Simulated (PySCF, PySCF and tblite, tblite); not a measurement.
**C5H9ClOS: a path driven as pyramidal inversion, and NMR exchange**

Aim: the barrier and rate of pyramidal inversion in C5H9ClOS (`C=C(CCCl)[S@](C)=O`), and what it does to NMR lines.

Computed with tblite 0.8.0 (tight binding) and PySCF 2.14.0 (DFT, with response routines of our own); each step states its level. Atoms count from 0 throughout.

### Step 1. The starting structure

17 atoms, charge 0, multiplicity 1; geometry from: force field or distance geometry start.

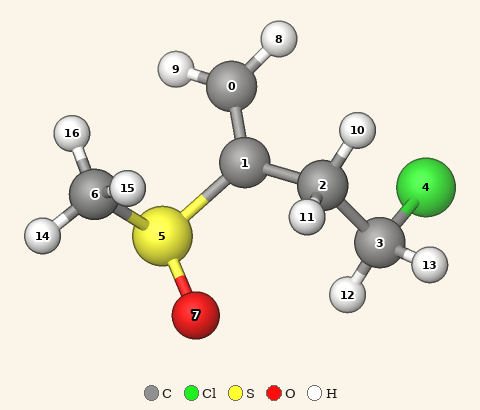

The starting geometry (carbon grey, chlorine green, sulfur yellow, oxygen red, hydrogen white), atoms numbered.

### Step 2. GFN2-xTB relaxation, start minimum

What the job is given:

```
{"job": {"xc": "GFN2-xTB", "basis": "xTB", "kind": "relax"}, "charge": 0, "multiplicity": 1}
C     -0.202600    -1.171700     1.459600
C     -0.123200    -0.359800     0.379600
C     -0.884200     0.923800     0.275200
C     -2.067900     0.867500    -0.713000
Cl    -3.397000    -0.146400    -0.054800
S      0.985100    -0.882900    -0.938900
C      2.549200    -0.458300    -0.114600
O      0.798200     0.123100    -2.032700
H     -0.862800    -0.923700     2.291000
H      0.330800    -2.104900     1.544300
H     -1.256900     1.246200     1.256500
H     -0.208100     1.712800    -0.054800
H     -1.789200     0.454100    -1.668500
H     -2.473100     1.861400    -0.864600
H      3.361700    -0.599500    -0.820200
H      2.530000     0.584600     0.221400
H      2.703000    -1.114400     0.752200
```

Started as:

```sh
> OMP_NUM_THREADS=1 python ens_run.py task.json out
```

One launch serves the whole session.

Standard output:

```text
step      E/eV     max force
  0    -737.39728    2.416
  1    -737.48001    1.716
  2    -737.50747    0.376
  3    -737.51377    0.242
  4    -737.52028    0.240
  5    -737.52690    0.236
  6    -737.53094    0.168
  7    -737.53369    0.159
  8    -737.53622    0.171
  9    -737.53941    0.186
 10    -737.54357    0.261
 11    -737.54845    0.257
 12    -737.55310    0.179
 13    -737.55719    0.134
 14    -737.56094    0.167
 15    -737.56391    0.170
 16    -737.56555    0.103
 17    -737.56616    0.062
 18    -737.56641    0.050
 19    -737.56667    0.049
 20    -737.56703    0.057
 21    -737.56738    0.053
 22    -737.56764    0.041
 23    -737.56784    0.040
 24    -737.56808    0.052
 25    -737.56840    0.061
 26    -737.56872    0.048
 27    -737.56898    0.036
 28    -737.56918    0.030
 29    -737.56938    0.051
 30    -737.56960    0.056
 31    -737.56977    0.036
 32    -737.56989    0.029
 33    -737.57000    0.031
 34    -737.57011    0.040
 35    -737.57023    0.040
 36    -737.57034    0.024
 37    -737.57045    0.027
 38    -737.57058    0.040
 39    -737.57073    0.046
 40    -737.57088    0.032
 41    -737.57101    0.028
 42    -737.57111    0.024
 43    -737.57121    0.037
 44    -737.57131    0.035
 45    -737.57140    0.023
 46    -737.57147    0.023
 47    -737.57155    0.024
 48    -737.57161    0.028
 49    -737.57167    0.020
 50    -737.57171    0.014
 51    -737.57174    0.014
 52    -737.57178    0.022
 53    -737.57182    0.022
 54    -737.57185    0.014
 55    -737.57187    0.013
 56    -737.57189    0.012
 57    -737.57191    0.012
 58    -737.57193    0.012
 59    -737.57196    0.013
 60    -737.57198    0.014
 61    -737.57200    0.015
 62    -737.57203    0.014
 63    -737.57206    0.018
 64    -737.57210    0.021
 65    -737.57214    0.017
 66    -737.57218    0.015
 67    -737.57221    0.012
 68    -737.57224    0.019
 69    -737.57228    0.018
 70    -737.57232    0.022
 71    -737.57237    0.021
 72    -737.57241    0.014
 73    -737.57245    0.015
 74    -737.57249    0.015
 75    -737.57252    0.014
 76    -737.57255    0.010
 77    -737.57257    0.011
 78    -737.57259    0.013
 79    -737.57262    0.014
 80    -737.57266    0.015
 81    -737.57268    0.010
 82    -737.57269    0.008
 83    -737.57270    0.009
 84    -737.57272    0.009
 85    -737.57274    0.010
 86    -737.57275    0.010
 87    -737.57276    0.008
 88    -737.57277    0.007
 89    -737.57278    0.008
 90    -737.57279    0.007
 91    -737.57280    0.006
 92    -737.57280    0.005
 93    -737.57281    0.005
 94    -737.57281    0.007
 95    -737.57282    0.005
 96    -737.57282    0.005
 97    -737.57283    0.007
 98    -737.57283    0.008
 99    -737.57284    0.009
100    -737.57285    0.007
101    -737.57286    0.005
102    -737.57286    0.005
103    -737.57286    0.005
104    -737.57287    0.004
105    -737.57287    0.002
```

Relaxing gained 0.176 eV and moved the atoms by 0.13 Å on average (rms).

### Step 3. Relaxed scan, inversion

What the job is given:

```
{"job": {"xc": "GFN2-xTB", "basis": "xTB", "coordinate": [["t", [7, 1, 6, 5], 0.3333333333333333], ["t", [1, 6, 7, 5], 0.3333333333333333], ["t", [6, 7, 1, 5], 0.3333333333333333]], "kind": "drive"}, "charge": 0, "multiplicity": 1}
C     -0.309703    -1.209447     1.414884
C     -0.125621    -0.361147     0.422081
C     -0.791918     0.961173     0.245544
C     -2.019291     0.828974    -0.650823
Cl    -3.247913    -0.217740     0.106209
S      0.958064    -0.852886    -0.977319
C      2.514603    -0.402033    -0.081421
O      0.782378     0.181659    -2.000031
H     -0.952756    -0.983338     2.249413
H      0.178113    -2.169602     1.429888
H     -1.075595     1.381192     1.212125
H     -0.103951     1.643250    -0.262407
H     -1.749846     0.376982    -1.604946
H     -2.487538     1.798685    -0.815636
H      3.340023    -0.545517    -0.770994
H      2.465454     0.636997     0.224720
H      2.618499    -1.055172     0.776391
```

Standard output:

```text
point  coordinate     E/eV
  0    -38.500     -737.44262
  1    -30.200     -737.04525
  2    -19.800     -736.39519
  3     -8.100     -735.65271
  4     20.000     -736.43003
  5     29.600     -737.02470
  6     38.300     -737.42833
  7     44.600     -737.57977
```

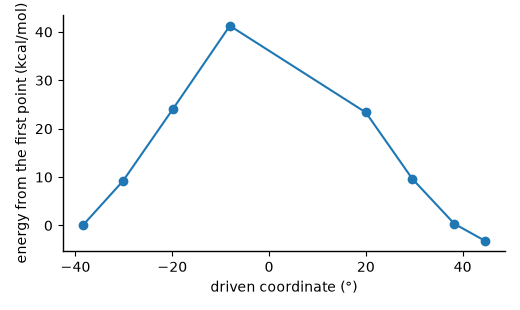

Energy along the scan.

### Step 4. Nudged elastic band, leg 1

Changed since step 3:

```diff
@@ -1,2 +1,2 @@
-{"job": {"xc": "GFN2-xTB", "basis": "xTB", "coordinate": [["t", [7, 1, 6, 5], 0.3333333333333333], ["t", [1, 6, 7, 5], 0.3333333333333333], ["t", [6, 7, 1, 5], 0.3333333333333333]], "kind": "drive"}, "charge": 0, "multiplicity": 1}
+{"job": {"xc": "GFN2-xTB", "basis": "xTB", "kind": "neb"}, "charge": 0, "multiplicity": 1}
 C     -0.309703    -1.209447     1.414884
```

Standard output:

```text
image   E - E0 / eV
  0       0.0000
  1       0.0379
  2       1.0219
  3      14.3319
  4       1.0220
  5       0.0605
  6      -0.0090
```

The run did not converge, so its numbers are no properties of the molecule.

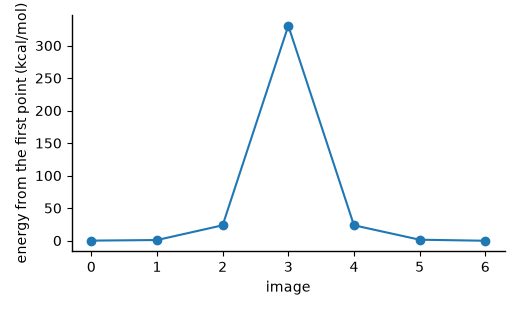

Energy along the band.

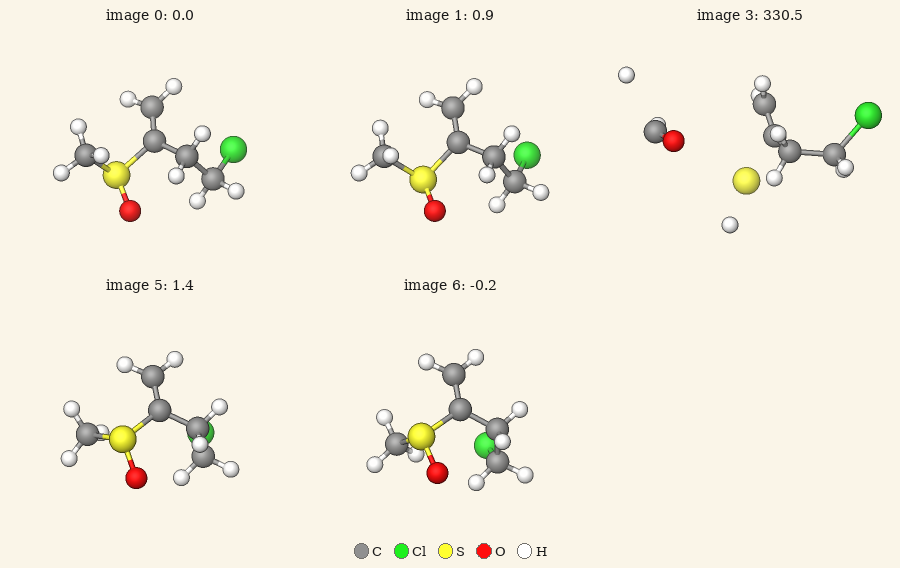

Images along the band, with energies in kcal/mol.

### Step 5. Saddle search, leg 1

What the job is given:

```
{"job": {"xc": "GFN2-xTB", "basis": "xTB", "kind": "saddle"}, "charge": 0, "multiplicity": 1}
C     -0.099355    -0.649910     1.709359
C     -0.115378     0.237603     0.726532
C     -1.244754     1.112223     0.293182
C     -2.012069     0.506469    -0.876683
Cl    -2.793967    -1.019858    -0.394021
S      1.161239     0.243569    -0.539329
C      2.575631    -0.962926    -0.451509
O      1.267708     1.398372    -1.470931
H     -0.991535    -0.868792     2.270268
H      0.778190    -1.217210     1.960517
H     -1.918637     1.279938     1.135128
H     -0.848917     2.075454    -0.040587
H     -1.337620     0.275505    -1.700539
H     -2.803570     1.177021    -1.209828
H      2.882786    -1.038428    -1.486079
H      3.411264    -0.683646     0.185933
H      2.088984    -1.865383    -0.111416
```

Standard output:

```text
step      E/eV     max force
  0    -735.65271   4.1143
  1    -735.38991   3.2406
  2    -735.23793   2.1589
  3    -735.23021   0.4410
  4    -735.26961   0.2632
  5    -735.28003   0.3994
  6    -735.29209   0.0314
  7    -735.29230   0.0121
  8    -735.29234   0.0024
lowest wavenumbers (cm-1): -862.6 30.6 49.7 63.9 92.7 143.6
```

Point group C1; 1 imaginary mode, 863i cm⁻¹, carried by S5, C1, O7, C6. Steps downhill from it reached both ends.

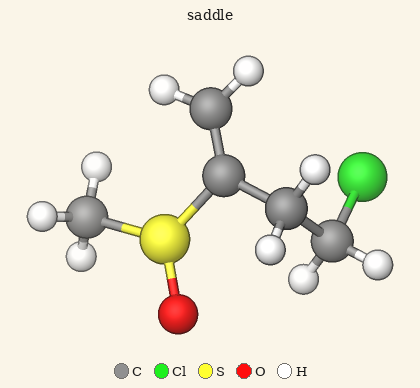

The saddle point.

### Step 6. Shieldings, start: PBE/pcSseg-1 in water

What the job is given:

```
{"job": {"kind": "nmr", "xc": "PBE", "basis": "pcSseg-1", "solvent": "water", "pop": false}, "charge": 0, "multiplicity": 1}
C     -0.309703    -1.209447     1.414884
C     -0.125621    -0.361147     0.422081
C     -0.791918     0.961173     0.245544
C     -2.019291     0.828974    -0.650823
Cl    -3.247913    -0.217740     0.106209
S      0.958064    -0.852886    -0.977319
C      2.514603    -0.402033    -0.081421
O      0.782378     0.181659    -2.000031
H     -0.952756    -0.983338     2.249413
H      0.178113    -2.169602     1.429888
H     -1.075595     1.381192     1.212125
H     -0.103951     1.643250    -0.262407
H     -1.749846     0.376982    -1.604946
H     -2.487538     1.798685    -0.815636
H      3.340023    -0.545517    -0.770994
H      2.465454     0.636997     0.224720
H      2.618499    -1.055172     0.776391
```

Standard output:

```text
coarse grid: 15344 points
cycle   1  E = -1128.4513681804  dE =  9.918e-01  |g| = 1.035e+00  |ddm| = 3.950e+00
cycle   2  E = -1127.1290312282  dE =  1.322e+00  |g| = 2.610e+00  |ddm| = 5.068e+00
cycle   3  E = -1128.5928893293  dE = -1.464e+00  |g| = 5.254e-01  |ddm| = 4.772e+00
cycle   4  E = -1128.6565208473  dE = -6.363e-02  |g| = 1.608e-01  |ddm| = 7.240e-01
cycle   5  E = -1128.6615102517  dE = -4.989e-03  |g| = 7.882e-02  |ddm| = 2.165e-01
cycle   6  E = -1128.6627542082  dE = -1.244e-03  |g| = 3.273e-02  |ddm| = 8.896e-02
cycle   7  E = -1128.6630222926  dE = -2.681e-04  |g| = 8.270e-03  |ddm| = 3.384e-02
cycle   8  E = -1128.6630378400  dE = -1.555e-05  |g| = 1.855e-03  |ddm| = 1.046e-02
cycle   9  E = -1128.6630385696  dE = -7.297e-07  |g| = 7.056e-04  |ddm| = 2.561e-03
final grid: 139088 points
cycle  10  E = -1128.7437073994  dE = -1.855e-05  |g| = 1.914e-02  |ddm| = 4.272e-02
cycle  11  E = -1128.7433881392  dE =  3.193e-04  |g| = 4.217e-02  |ddm| = 6.396e-02
cycle  12  E = -1128.7437803226  dE = -3.922e-04  |g| = 7.721e-03  |ddm| = 5.129e-02
cycle  13  E = -1128.7437921178  dE = -1.180e-05  |g| = 9.874e-04  |ddm| = 7.388e-03
cycle  14  E = -1128.7437923130  dE = -1.952e-07  |g| = 4.140e-04  |ddm| = 1.306e-03
cycle  15  E = -1128.7437923532  dE = -4.018e-08  |g| = 1.405e-04  |ddm| = 4.688e-04
cycle  16  E = -1128.7437923576  dE = -4.415e-09  |g| = 2.960e-05  |ddm| = 1.502e-04
cycle  17  E = -1128.7437923578  dE = -1.974e-10  |g| = 9.270e-06  |ddm| = 3.433e-05
converged SCF energy = -1128.7437923578

GIAO shielding tensors (ppm)
atom      isotropic    diamagn.    paramagn.     s11        s22        s33       span
  0 C       61.504     252.660    -191.156    -41.463     65.040    160.935    202.398
  1 C       13.342     267.205    -253.863    -78.328     12.045    106.310    184.638
  2 C      147.758     246.348     -98.591    133.065    142.558    167.649     34.583
  3 C      128.783     247.483    -118.700     97.212    130.057    159.081     61.870
  4 Cl     866.863    1146.649    -279.786    704.031    825.316   1071.241    367.211
  5 S      159.660    1054.715    -895.055     23.234     58.554    397.192    373.958
  6 C      128.401     254.037    -125.636     82.072    122.712    180.419     98.346
  7 O      282.195     401.148    -118.953     84.431    310.668    451.485    367.055
  8 H       25.581      31.217      -5.636     21.894     24.678     30.170      8.276
  9 H       25.963      31.056      -5.093     22.885     25.187     29.816      6.931
 10 H       29.103      30.830      -1.727     24.832     27.540     34.937     10.105
 11 H       27.859      31.566      -3.707     23.879     27.267     32.430      8.551
 12 H       27.915      29.849      -1.934     21.167     28.411     34.168     13.000
 13 H       27.506      28.052      -0.546     21.094     27.651     33.774     12.679
 14 H       28.877      28.581       0.295     26.142     26.229     34.260      8.118
 15 H       28.796      31.603      -2.806     25.917     28.114     32.358      6.440
 16 H       29.657      30.709      -1.052     26.072     27.984     34.915      8.843
```

It took 26 s on 1 thread of Arm Neoverse V1, shared host; peak memory 0.8 GiB.

In short: HOMO -5.50 eV, LUMO -1.37 eV; dipole 4.17 D.

### Step 7. Shieldings, saddle of leg 1: PBE/pcSseg-1 in water

What the job is given:

```
{"job": {"kind": "nmr", "xc": "PBE", "basis": "pcSseg-1", "solvent": "water", "pop": false}, "charge": 0, "multiplicity": 1}
C     -0.110962    -0.698553     1.713559
C     -0.150069     0.137084     0.682537
C     -1.243670     1.079152     0.303462
C     -2.020147     0.578813    -0.908463
Cl    -2.793237    -0.989227    -0.556806
S      1.171094     0.217737    -0.485468
C      2.594465    -0.944437    -0.431935
O      1.148811     1.239464    -1.582689
H     -0.942881    -0.759190     2.389349
H      0.723467    -1.345798     1.904014
H     -1.911909     1.207413     1.156326
H     -0.810835     2.047173     0.037686
H     -1.354284     0.429977    -1.757917
H     -2.815450     1.273344    -1.176475
H      2.821332    -1.201580    -1.460687
H      3.441722    -0.464931     0.047700
H      2.252553    -1.806441     0.125808
```

Standard output:

```text
coarse grid: 15344 points
cycle   1  E = -1128.4088363382  dE =  1.027e+00  |g| = 1.000e+00  |ddm| = 3.946e+00
cycle   2  E = -1125.9926824824  dE =  2.416e+00  |g| = 3.002e+00  |ddm| = 9.250e+00
cycle   3  E = -1128.4983226956  dE = -2.506e+00  |g| = 6.470e-01  |ddm| = 9.068e+00
cycle   4  E = -1128.5980899305  dE = -9.977e-02  |g| = 1.993e-01  |ddm| = 7.851e-01
cycle   5  E = -1128.6016298258  dE = -3.540e-03  |g| = 1.569e-01  |ddm| = 3.985e-01
cycle   6  E = -1128.6081950500  dE = -6.565e-03  |g| = 4.253e-02  |ddm| = 2.390e-01
cycle   7  E = -1128.6085929696  dE = -3.979e-04  |g| = 1.578e-02  |ddm| = 4.880e-02
cycle   8  E = -1128.6086455334  dE = -5.256e-05  |g| = 5.513e-03  |ddm| = 1.698e-02
cycle   9  E = -1128.6086532728  dE = -7.739e-06  |g| = 1.142e-03  |ddm| = 6.115e-03
final grid: 139088 points
cycle  10  E = -1128.6891974317  dE = -7.023e-06  |g| = 2.061e-02  |ddm| = 4.425e-02
cycle  11  E = -1128.6887700961  dE =  4.273e-04  |g| = 4.709e-02  |ddm| = 7.124e-02
cycle  12  E = -1128.6892877770  dE = -5.177e-04  |g| = 7.407e-03  |ddm| = 5.724e-02
cycle  13  E = -1128.6892984674  dE = -1.069e-05  |g| = 1.065e-03  |ddm| = 7.007e-03
cycle  14  E = -1128.6892987226  dE = -2.552e-07  |g| = 3.807e-04  |ddm| = 1.522e-03
cycle  15  E = -1128.6892987540  dE = -3.133e-08  |g| = 1.016e-04  |ddm| = 4.258e-04
cycle  16  E = -1128.6892987568  dE = -2.802e-09  |g| = 2.280e-05  |ddm| = 1.352e-04
cycle  17  E = -1128.6892987569  dE = -1.189e-10  |g| = 9.276e-06  |ddm| = 3.115e-05
converged SCF energy = -1128.6892987569

GIAO shielding tensors (ppm)
atom      isotropic    diamagn.    paramagn.     s11        s22        s33       span
  0 C       94.218     253.057    -158.838     21.108    100.624    160.923    139.815
  1 C       23.785     267.285    -243.500    -45.518     39.648     77.225    122.743
  2 C      141.147     246.928    -105.781    126.691    143.445    153.305     26.614
  3 C      130.119     247.951    -117.832    101.422    128.502    160.432     59.010
  4 Cl     865.833    1147.256    -281.423    708.330    815.884   1073.285    364.955
  5 S      259.921    1058.796    -798.875     70.110    176.994    532.660    462.550
  6 C      139.202     253.144    -113.942    111.351    123.974    182.281     70.930
  7 O      352.096     401.911     -49.815    177.997    196.645    681.645    503.648
  8 H       27.037      31.043      -4.006     23.589     26.068     31.454      7.866
  9 H       27.448      32.045      -4.597     24.437     26.138     31.771      7.334
 10 H       28.826      30.108      -1.282     24.400     27.633     34.445     10.045
 11 H       28.265      30.284      -2.019     23.935     27.359     33.501      9.566
 12 H       27.606      30.269      -2.663     22.017     27.326     33.474     11.458
 13 H       27.642      27.801      -0.159     21.478     27.262     34.186     12.708
 14 H       27.586      28.219      -0.633     23.446     26.410     32.902      9.456
 15 H       27.220      27.750      -0.531     22.248     25.728     33.684     11.436
 16 H       27.864      30.995      -3.131     23.547     26.320     33.726     10.180
```

Wall time 34 s (1 thread of Arm Neoverse V1, shared host); peak memory 0.8 GiB.

In short: HOMO -4.03 eV, LUMO -1.54 eV; dipole 3.61 D.

The fields below are evaluated on a grid from the run's orbitals.

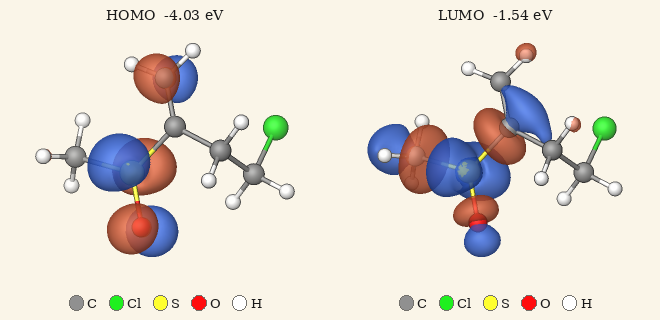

Frontier orbitals at PBE/pcSseg-1; each surface holds 70 % of the orbital's density, blue and red mark the sign.

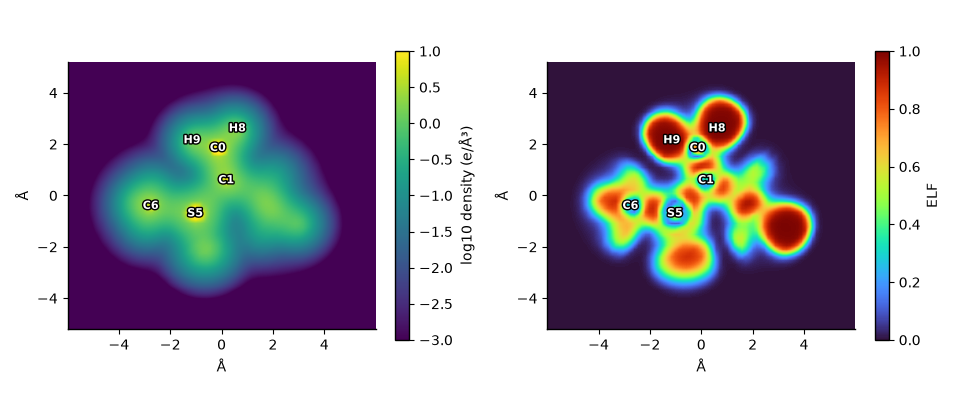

Density (left) and ELF (right) in a plane through or near 6 of the atoms.

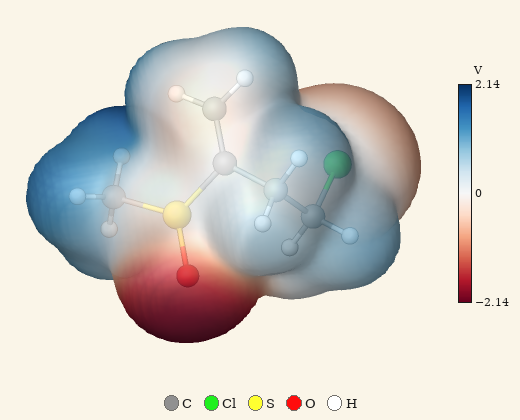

Electrostatic potential on the surface of density 0.002 e/bohr³; red is low, blue high. It runs from -2.14 V near O7 to 1.77 V near H16.

### Step 8. Shieldings, end: PBE/pcSseg-1 in water

What the job is given:

```
{"job": {"kind": "nmr", "xc": "PBE", "basis": "pcSseg-1", "solvent": "water", "pop": false}, "charge": 0, "multiplicity": 1}
C      0.166956    -0.274077     2.062686
C      0.072582     0.388984     0.926427
C     -1.176059     0.965667     0.345816
C     -1.584940     0.269238    -0.946679
Cl    -1.858351    -1.476548    -0.671346
S      1.606010     0.739605    -0.023223
C      1.814989    -0.999063    -0.621438
O      1.188611     1.528692    -1.186360
H     -0.695446    -0.495501     2.670012
H      1.113588    -0.634288     2.428019
H     -1.986038     0.911742     1.076135
H     -0.988483     2.013349     0.092603
H     -0.805994     0.367296    -1.701559
H     -2.520534     0.677074    -1.327380
H      2.586821    -0.984527    -1.384188
H      2.129367    -1.602374     0.221593
H      0.886966    -1.376843    -1.033645
```

Standard output:

```text
coarse grid: 15344 points
cycle   1  E = -1128.4507526629  dE =  9.910e-01  |g| = 1.036e+00  |ddm| = 3.949e+00
cycle   2  E = -1127.1366288021  dE =  1.314e+00  |g| = 2.609e+00  |ddm| = 5.097e+00
cycle   3  E = -1128.5932895275  dE = -1.457e+00  |g| = 5.207e-01  |ddm| = 4.795e+00
cycle   4  E = -1128.6555501043  dE = -6.226e-02  |g| = 1.630e-01  |ddm| = 7.191e-01
cycle   5  E = -1128.6605884176  dE = -5.038e-03  |g| = 8.152e-02  |ddm| = 2.212e-01
cycle   6  E = -1128.6619188186  dE = -1.330e-03  |g| = 3.366e-02  |ddm| = 9.217e-02
cycle   7  E = -1128.6622053031  dE = -2.865e-04  |g| = 7.829e-03  |ddm| = 3.448e-02
cycle   8  E = -1128.6622189373  dE = -1.363e-05  |g| = 1.965e-03  |ddm| = 1.024e-02
cycle   9  E = -1128.6622197921  dE = -8.548e-07  |g| = 6.678e-04  |ddm| = 2.613e-03
final grid: 139088 points
cycle  10  E = -1128.7435221505  dE = -1.755e-05  |g| = 1.960e-02  |ddm| = 4.607e-02
cycle  11  E = -1128.7431976527  dE =  3.245e-04  |g| = 4.282e-02  |ddm| = 6.601e-02
cycle  12  E = -1128.7435985356  dE = -4.009e-04  |g| = 7.814e-03  |ddm| = 5.268e-02
cycle  13  E = -1128.7436105625  dE = -1.203e-05  |g| = 1.080e-03  |ddm| = 7.546e-03
cycle  14  E = -1128.7436107931  dE = -2.306e-07  |g| = 4.623e-04  |ddm| = 1.409e-03
cycle  15  E = -1128.7436108445  dE = -5.138e-08  |g| = 1.464e-04  |ddm| = 5.063e-04
cycle  16  E = -1128.7436108492  dE = -4.689e-09  |g| = 3.222e-05  |ddm| = 1.637e-04
cycle  17  E = -1128.7436108494  dE = -2.487e-10  |g| = 8.555e-06  |ddm| = 3.628e-05
converged SCF energy = -1128.7436108494

GIAO shielding tensors (ppm)
atom      isotropic    diamagn.    paramagn.     s11        s22        s33       span
  0 C       61.144     252.270    -191.126    -44.072     67.716    159.787    203.859
  1 C       14.121     266.877    -252.757    -79.536     14.415    107.482    187.018
  2 C      141.433     246.403    -104.970    125.015    141.258    158.025     33.009
  3 C      129.429     249.655    -120.226     98.415    127.761    162.111     63.696
  4 Cl     858.500    1148.356    -289.856    721.597    804.776   1049.128    327.531
  5 S      146.359    1054.032    -907.673     -2.062     49.249    391.891    393.953
  6 C      128.875     254.384    -125.508     85.569    124.298    176.759     91.190
  7 O      287.718     400.775    -113.057     89.250    303.864    470.039    380.788
  8 H       25.553      30.902      -5.350     22.014     24.678     29.966      7.952
  9 H       26.089      30.780      -4.691     22.936     24.912     30.419      7.483
 10 H       28.801      30.505      -1.704     24.204     27.595     34.603     10.398
 11 H       27.998      29.873      -1.876     24.135     26.746     33.112      8.977
 12 H       26.958      31.259      -4.300     22.054     26.139     32.682     10.628
 13 H       27.475      28.744      -1.269     21.463     27.101     33.860     12.397
 14 H       29.005      29.005      -0.000     26.286     26.500     34.230      7.944
 15 H       29.384      30.830      -1.445     26.405     27.670     34.079      7.674
 16 H       28.184      32.147      -3.963     23.217     29.371     31.963      8.746
```

It took 27 s on 1 thread of Arm Neoverse V1, shared host; peak memory 0.79 GiB.

This run: HOMO -5.46 eV, LUMO -1.39 eV; dipole 2.73 D.

(Continued in part 2 of 2.)
